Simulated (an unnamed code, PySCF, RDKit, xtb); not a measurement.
# C2H3BeNaO: from the formula to a structure, part 3 of 3

Only the formula C2H3BeNaO is given. Aim: find the structure of lowest free energy at 298.15 K, then its properties.

xtb, the unnamed code and PySCF; isolated molecules. The steps go on from the part before.

## 14. Frequencies after a tight-binding relaxation (GFN2-xTB)

start.xyz

```xyz
8
c533a
C     -1.161111    -0.729231     0.764829
C     -2.346205    -0.734874     1.450790
Be    -1.151643     0.065507     2.508123
Na    -1.117263    -2.637065     2.411368
O     -0.067968    -0.826249     1.577877
H     -0.953511    -0.551152    -0.308895
H     -0.920098     0.997171     3.465407
H     -3.279841    -0.530126     0.912624
```

Launch:

```console
xtb start.xyz --gfn 2 --ohess tight
```

The log of the run, shortened:

```text
[...]
         ::                     SUMMARY                     ::
         :::::::::::::::::::::::::::::::::::::::::::::::::::::
         :: total energy             -10.793339640209 Eh    ::
         :: gradient norm              0.000199861605 Eh/a0 ::
         :: HOMO-LUMO gap              2.176938018249 eV    ::
         ::.................................................::
         :: SCC energy               -10.912555103843 Eh    ::
         :: -> isotropic ES            0.041977319458 Eh    ::
         :: -> anisotropic ES          0.003470853412 Eh    ::
         :: -> anisotropic XC         -0.007400123744 Eh    ::
         :: -> dispersion             -0.003888496680 Eh    ::
         :: repulsion energy           0.119215463634 Eh    ::
         :: add. restraining           0.000000000000 Eh    ::
         :: total charge              -0.000000000000 e     ::
         :::::::::::::::::::::::::::::::::::::::::::::::::::::
[...]
          | TOTAL ENERGY              -10.793339640194 Eh   |
          | TOTAL ENTHALPY            -10.744439701552 Eh   |
          | TOTAL FREE ENERGY         -10.779408949562 Eh   |
          | GRADIENT NORM               0.000199946129 Eh/α |
[...]
```

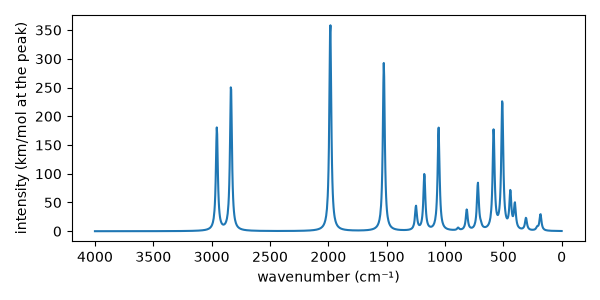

Harmonic infrared spectrum, unscaled, lines broadened by 10 cm⁻¹.

## 15. Electronic excitations (TD-CAM-B3LYP/def2-SVPD)

An in-house driver calls PySCF's response routines at TD-CAM-B3LYP/def2-SVPD; it has no typed input.

The log of the run:

```text
coarse grid: 7808 points
cycle   1  E = -329.8588988468  dE =  6.627e-01  |g| = 7.439e-01  |ddm| = 3.767e+00
cycle   2  E = -329.7530979501  dE =  1.058e-01  |g| = 1.095e+00  |ddm| = 2.178e+00
cycle   3  E = -329.9802749175  dE = -2.272e-01  |g| = 1.216e-01  |ddm| = 1.204e+00
cycle   4  E = -329.9831009347  dE = -2.826e-03  |g| = 5.757e-02  |ddm| = 2.094e-01
cycle   5  E = -329.9839755061  dE = -8.746e-04  |g| = 9.663e-03  |ddm| = 8.094e-02
cycle   6  E = -329.9840001561  dE = -2.465e-05  |g| = 3.041e-03  |ddm| = 2.083e-02
cycle   7  E = -329.9840032894  dE = -3.133e-06  |g| = 6.232e-04  |ddm| = 6.287e-03
final grid: 72088 points
cycle   8  E = -330.0235650304  dE = -3.413e-05  |g| = 2.962e-03  |ddm| = 4.807e-02
cycle   9  E = -330.0235646180  dE =  4.123e-07  |g| = 3.599e-03  |ddm| = 8.484e-03
cycle  10  E = -330.0235670738  dE = -2.456e-06  |g| = 6.082e-04  |ddm| = 3.920e-03
cycle  11  E = -330.0235671463  dE = -7.251e-08  |g| = 2.170e-04  |ddm| = 9.368e-04
cycle  12  E = -330.0235671606  dE = -1.437e-08  |g| = 6.994e-05  |ddm| = 4.230e-04
cycle  13  E = -330.0235671621  dE = -1.450e-09  |g| = 1.904e-05  |ddm| = 1.415e-04
cycle  14  E = -330.0235671623  dE = -1.704e-10  |g| = 9.810e-06  |ddm| = 5.483e-05
converged SCF energy = -330.0235671623

Static polarisability (au): isotropic 54.085, principal 49.268 56.011 56.976

Singlet excitations
state   eV       nm        f      main configurations
  1   3.9040    317.6   0.03812   H->L 0.93
  2   4.6738    265.3   0.01101   H-1->L 0.85
  3   5.1233    242.0   0.03103   H->L+1 0.66, H->L+4 0.11
  4   5.6092    221.0   0.07234   H->L+2 0.28, H->L+5 0.12, H-2->L 0.10
  5   5.6536    219.3   0.00894   H-2->L 0.44, H-1->L+1 0.24
  6   5.7797    214.5   0.02482   H->L+2 0.42, H-1->L+1 0.15, H-2->L 0.12
  7   5.8851    210.7   0.00244   H-1->L+1 0.23, H->L+2 0.20, H-3->L 0.14
  8   6.0713    204.2   0.03205   H-3->L 0.44, H-2->L 0.22

Triplet excitations (Tamm-Dancoff, eV): 3.6691 4.1295 4.4780
```

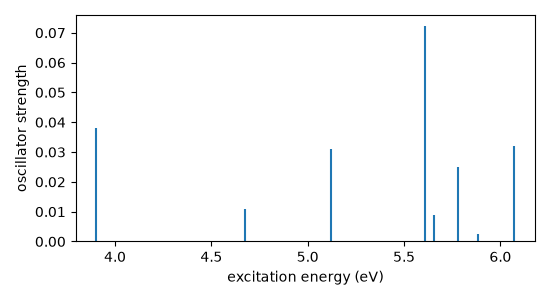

Vertical excitations as sticks.

The roots found:

| excited state | energy (eV) | strength |
| --- | --- | --- |
| 1 | 3.904 | 0.0381 |
| 2 | 4.674 | 0.0110 |
| 3 | 5.123 | 0.0310 |
| 4 | 5.609 | 0.0723 |
| 5 | 5.654 | 0.0089 |
| 6 | 5.780 | 0.0248 |
| 7 | 5.885 | 0.0024 |
| 8 | 6.071 | 0.0321 |

## 16. NMR shieldings (GIAO PBE0/pcSseg-1)

An in-house driver calls PySCF's response routines at GIAO PBE0/pcSseg-1; it has no typed input.

The log of the run:

```text
coarse grid: 7808 points
cycle   1  E = -329.8099785436  dE =  5.792e-01  |g| = 7.392e-01  |ddm| = 2.538e+00
cycle   2  E = -329.6191002538  dE =  1.909e-01  |g| = 1.245e+00  |ddm| = 1.620e+00
cycle   3  E = -329.9198833495  dE = -3.008e-01  |g| = 1.848e-01  |ddm| = 1.137e+00
cycle   4  E = -329.9267719974  dE = -6.889e-03  |g| = 7.432e-02  |ddm| = 2.084e-01
cycle   5  E = -329.9281260251  dE = -1.354e-03  |g| = 1.843e-02  |ddm| = 7.086e-02
cycle   6  E = -329.9282070277  dE = -8.100e-05  |g| = 4.108e-03  |ddm| = 1.894e-02
cycle   7  E = -329.9282113827  dE = -4.355e-06  |g| = 7.017e-04  |ddm| = 4.367e-03
final grid: 72088 points
cycle   8  E = -329.9575765269  dE = -3.131e-05  |g| = 1.091e-02  |ddm| = 1.887e-02
cycle   9  E = -329.9575229626  dE =  5.356e-05  |g| = 1.973e-02  |ddm| = 2.042e-02
cycle  10  E = -329.9575977124  dE = -7.475e-05  |g| = 2.082e-03  |ddm| = 1.476e-02
cycle  11  E = -329.9575986865  dE = -9.741e-07  |g| = 3.769e-04  |ddm| = 1.902e-03
cycle  12  E = -329.9575987141  dE = -2.768e-08  |g| = 1.345e-04  |ddm| = 3.427e-04
cycle  13  E = -329.9575987183  dE = -4.212e-09  |g| = 3.726e-05  |ddm| = 1.412e-04
cycle  14  E = -329.9575987187  dE = -3.715e-10  |g| = 6.774e-06  |ddm| = 3.760e-05
converged SCF energy = -329.9575987187

GIAO shielding tensors (ppm)
atom      isotropic    diamagn.    paramagn.     s11        s22        s33       span
  0 C        6.993     256.035    -249.042   -136.973     47.717    110.235    247.208
  1 C       49.289     261.236    -211.947    -57.924     60.416    145.375    203.299
  2 Be      98.529     146.653     -48.124     74.272     99.278    122.038     47.767
  3 Na     574.794     627.155     -52.361    554.033    570.654    599.696     45.663
  4 O       89.079     388.418    -299.340     -2.944     46.290    223.890    226.835
  5 H       22.532      32.532      -9.999     19.923     21.587     26.087      6.163
  6 H       27.494      28.594      -1.100     25.936     26.175     30.372      4.437
  7 H       25.685      31.457      -5.772     23.324     26.161     27.569      4.245
```

Isotropic shieldings (absolute, not shifts):

| atoms | shielding (ppm) |
| --- | --- |
| C1 | 7.0 |
| C2 | 49.3 |
| Be3 | 98.5 |
| Na4 | 574.8 |
| O5 | 89.1 |
| H6 | 22.53 |
| H7 | 27.49 |
| H8 | 25.68 |

## 17. The cation at the same geometry (PBE0/def2-TZVPD)

input.yaml

```yaml
basis:
  gaussian: {orbitals: def2-TZVPD}
crystal:
  periodic: [false, false, false]
  atoms:
    - {symbol: C, position_ang: [-1.161111, -0.729231, 0.764829]}
    - {symbol: C, position_ang: [-2.346205, -0.734874, 1.450790]}
    - {symbol: Be, position_ang: [-1.151643, 0.065507, 2.508123]}
    - {symbol: Na, position_ang: [-1.117263, -2.637065, 2.411368]}
    - {symbol: O, position_ang: [-0.067968, -0.826249, 1.577877]}
    - {symbol: H, position_ang: [-0.953511, -0.551152, -0.308895]}
    - {symbol: H, position_ang: [-0.920098, 0.997171, 3.465407]}
    - {symbol: H, position_ang: [-3.279841, -0.530126, 0.912624]}
total_charge: 1
magnetization: {spin_polarized: true, initial_magnetization: 1}
hamiltonian: {xc: pbe0}
```

Launch:

```console
dft run input.yaml --threads 2 --pin off --max-ram 4350MiB --events-out events.jsonl --progress --plain --runs-dir runs
```

The log of the run, shortened:

```text
Warning: RAYON_NUM_THREADS=2 ignored (pool sized by the plan → 2); use --threads N
[... 2 set-up lines as earlier in the session ...]
[...]
1172 factors; their error is unknown
[...]
mean field -8972.85448873 eV, -329.7463204417 hartree, gradient 2.5e-5 eV, S^2 0.765100; 2 other end points of the search recorded, 0 dependent functions left out
reference -8972.85452524 eV, -329.7463217833 hartree; 19, 18 occupied and 179, 180 virtual orbitals, 1172 factors
Total energy: -8972.85452524 eV, -329.7463217833 hartree
```

Run time: 12 s. Hardware: 2 threads of Arm Neoverse V1, shared host; peak memory 0.55 GiB.

Difference from the parent: 8.26 eV.

## 18. The anion at the same geometry (PBE0/def2-TZVPD)

input.yaml, as its differences from that of step 17:

```diff
@@ -1,3 +1 @@
-basis:
-  gaussian: {orbitals: def2-TZVPD}
 crystal:
@@ -13,4 +11,12 @@
     - {symbol: H, position_ang: [-3.279841, -0.530126, 0.912624]}
-total_charge: 1
-magnetization: {spin_polarized: true, initial_magnetization: 1}
-hamiltonian: {xc: pbe0}
+basis:
+  gaussian:
+    orbitals: def2-TZVPD
+total_charge: -1
+magnetization:
+  spin_polarized: true
+  initial_magnetization: 1
+hamiltonian:
+  xc: pbe0
+scf:
+  lower_state_search: "off"
```

Launch:

```console
dft run input.yaml --threads 2 --pin off --max-ram 4350MiB --events-out events.jsonl --progress --plain --runs-dir runs
```

The log of the run, shortened:

```text
Warning: RAYON_NUM_THREADS=2 ignored (pool sized by the plan → 2); use --threads N
[... 2 set-up lines as earlier in the session ...]
[...]
1172 factors; their error is unknown
[...]
mean field -8981.75015042 eV, -330.0732299791 hartree, gradient 6.8e-6 eV, S^2 0.750100; 0 other end points of the search recorded, 0 dependent functions left out
reference -8981.75024507 eV, -330.0732334573 hartree; 20, 19 occupied and 178, 179 virtual orbitals, 1172 factors
Total energy: -8981.75024507 eV, -330.0732334573 hartree
Checks for a lower state left out: stability, starts, cluster_reference, orbital_swaps, neighbouring_geometries, increment
```

Run time: 5.4 s. Hardware: 2 threads of Arm Neoverse V1, shared host.

Parent less the species with the added electron: 0.63 eV.

## 19. The triplet at the same geometry (PBE0/def2-TZVPD)

input.yaml, as its differences from that of step 18:

```diff
@@ -14,9 +14,6 @@
     orbitals: def2-TZVPD
-total_charge: -1
+hamiltonian:
+  xc: pbe0
 magnetization:
   spin_polarized: true
-  initial_magnetization: 1
-hamiltonian:
-  xc: pbe0
-scf:
-  lower_state_search: "off"
+  initial_magnetization: 2
```

Launch:

```console
dft run input.yaml --threads 2 --pin off --max-ram 4350MiB --events-out events.jsonl --progress --plain --runs-dir runs
```

The log of the run, shortened:

```text
Warning: RAYON_NUM_THREADS=2 ignored (pool sized by the plan → 2); use --threads N
[... 2 set-up lines as earlier in the session ...]
[...]
1172 factors; their error is unknown
[...]
mean field -8977.54248220 eV, -329.9186010239 hartree, gradient 1.3e-5 eV, S^2 2.009365; 5 other end points of the search recorded, 0 dependent functions left out
reference -8977.54254084 eV, -329.9186031792 hartree; 20, 18 occupied and 178, 180 virtual orbitals, 1172 factors
Total energy: -8977.54254084 eV, -329.9186031792 hartree
```

Run time: 29 s. Hardware: 2 threads of Arm Neoverse V1, shared host; peak memory 0.75 GiB.

It lies 3.58 eV above the singlet.

## 20. Stability of the closed-shell solution (PBE0/def2-SVP)

input.py

```python
from pyscf import gto, dft

mol = gto.Mole()
mol.atom = '''
C       -1.161111      -0.729231       0.764829
C       -2.346205      -0.734874       1.450790
Be      -1.151643       0.065507       2.508123
Na      -1.117263      -2.637065       2.411368
O       -0.067968      -0.826249       1.577877
H       -0.953511      -0.551152      -0.308895
H       -0.920098       0.997171       3.465407
H       -3.279841      -0.530126       0.912624
'''
mol.basis = 'def2-svp'
mol.spin = 0
mol.verbose = 3
mol.max_memory = 3100
mol.charge = 0
mol.build()

calc0 = dft.RKS(mol, xc='pbe0')
calc0 = calc0.density_fit(auxbasis='def2-universal-jkfit')
calc0.max_cycle = 100
calc0.grids.level = 3
calc0.kernel()
if not calc0.converged:
    calc0 = calc0.newton().run(calc0.mo_coeff, calc0.mo_occ)

etot = calc0.e_tot
print(f'total energy: {etot:.8f} hartree')
mo_i, mo_e, stable_i, stable_e = calc0.stability(internal=True, external=True, return_status=True)
print('stable: internal', stable_i, 'external', stable_e)
```

Launch:

```console
OMP_NUM_THREADS=2 python input.py
```

The log of the run:

```text
converged SCF energy = -329.795491894666
total energy: -329.79549189 hartree
<class 'pyscf.df.df_jk.DFRKS'> wavefunction is stable in the internal stability analysis
<class 'pyscf.df.df_jk.DFRKS'> wavefunction is stable in the real -> complex stability analysis
<class 'pyscf.df.df_jk.DFRKS'> wavefunction is stable in the RHF/RKS -> UHF/UKS stability analysis
stable: internal True external True
```

## 21. What came out

What follows sums up all 3 parts.

```
                                                     quantity                                                                                value
                                       lowest structure found                                              [BeH]1[CH]2[CH][O]1[Na]2 ‡, singlet, C1
                                                next finalist                        [BeH]1[C]2[CH2][Na][O]12 ‡, singlet, 1.6 kcal/mol higher in G
                    share at equilibrium, among the finalists                                                                               93.9 %
                                                       funnel  60 starts, 40 minima at GFN2-xTB, 15 screening runs, 4 rescued, 6 relaxed, 4 ranked
harmonic wavenumbers, lowest and highest (r2SCAN-D4/def2-SVP)                                                                    181 and 3169 cm⁻¹
                          rotational constants, same geometry                                                          0.2463, 0.1516, 0.1356 cm⁻¹
                              dipole moment (PBE0/def2-TZVPD)                                                                               7.62 D
                                HOMO energy (PBE0/def2-TZVPD)                                                                             -6.21 eV
                                LUMO energy (PBE0/def2-TZVPD)                                                                             -1.48 eV
                              HOMO–LUMO gap (PBE0/def2-TZVPD)                                                                              4.73 eV
                   lowest excitation (TD-CAM-B3LYP/def2-SVPD)                                                                  3.90 eV (f = 0.038)
                 strongest of the states computed, same level                                                                  5.61 eV (f = 0.072)
          lowest triplet excitation, same level, Tamm-Dancoff                                                                              3.67 eV
                                   vertical ionisation energy                                                                              8.26 eV
                                   vertical electron affinity                                                                              0.63 eV
                                vertical triplet less singlet                                                                             +3.58 eV
```

In words: The search ends on `[BeH]1[CH]2[CH][O]1[Na]2` ‡. Its margin of 1.6 kcal/mol is inside the likely error of CCSD(T)/def2-TZVP with harmonic terms (about 2 kcal/mol), so the order of the first two is not settled. r2SCAN-D4/def2-SVP, relaxed and MP2/def2-TZVP already put its bonding pattern lowest among the structures in one piece; HF/def2-TZVP favours the singlet C=C[O][Be][Na]. The search is not exhaustive (a finite list of starts, one conformer a finalist), so a lower isomer can't be ruled out. Patterns outside the rules of the enumeration were met only by chance. Bonds to the alkali or alkaline-earth atom are largely ionic, and its place along soft bends is ill-defined.

‡ marks the bonded skeleton alone, with all bonds drawn single: no Lewis structure was assigned that passes a check against the bond lengths.
